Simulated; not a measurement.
The compound is Th2CN (space group R-3m, No. 166), taken as coordinates from a relaxation at fixed volume with DFT PBEsol, scalar-relativistic, plane waves, PAW.

```xyz
12
Lattice="3.7091 0.0000 0.0000 -1.8546 3.2122 0.0000 0.0000 0.0000 17.9946" Properties=species:S:1:pos:R:3 pbc="T T T"
C     0.0000    0.0000    0.0000
N     1.8546    1.0707   14.9955
Th    0.0000    2.1415   16.4829
Th    0.0000    0.0000   13.5082
C     1.8546    1.0707    5.9982
N     0.0000    2.1415    2.9991
Th    0.0000    0.0000    4.4865
Th    1.8546    1.0707    1.5117
C     0.0000    2.1415   11.9964
N     0.0000    0.0000    8.9973
Th    1.8546    1.0707   10.4847
Th    0.0000    2.1415    7.5099
```

Describe the stacking along c, with columns A (0, 0), B (1/3, 2/3), C (2/3, 1/3) of the hexagonal mesh.

C(A) – Th(C) – N(B) – Th(A) – C(C) – Th(B) – N(A) – Th(C) – C(B) – Th(A) – N(C) – Th(B) (twelve layers in 17.99 Å).

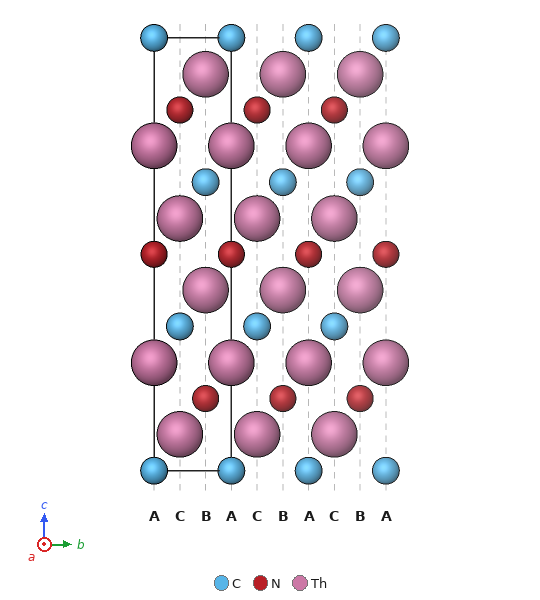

The picture looks along a close-packed row of the hexagonal mesh; c points upwards. The dashed lines mark the three columns A (0, 0), B (1/3, 2/3) and C (2/3, 1/3). The sequence starts with the first layer at or above the cell's origin.

Cost: a run of the PBEsol fixed-volume relaxation behind this (4 atoms in its input) needed 35 s of wall time on 4 threads (processor not recorded). Command: `dft run input.yaml --threads 4 --pin off --max-ram 4096MiB --backend cpu --events-out ev --progress --plain --runs-dir out`. The program was a development build.
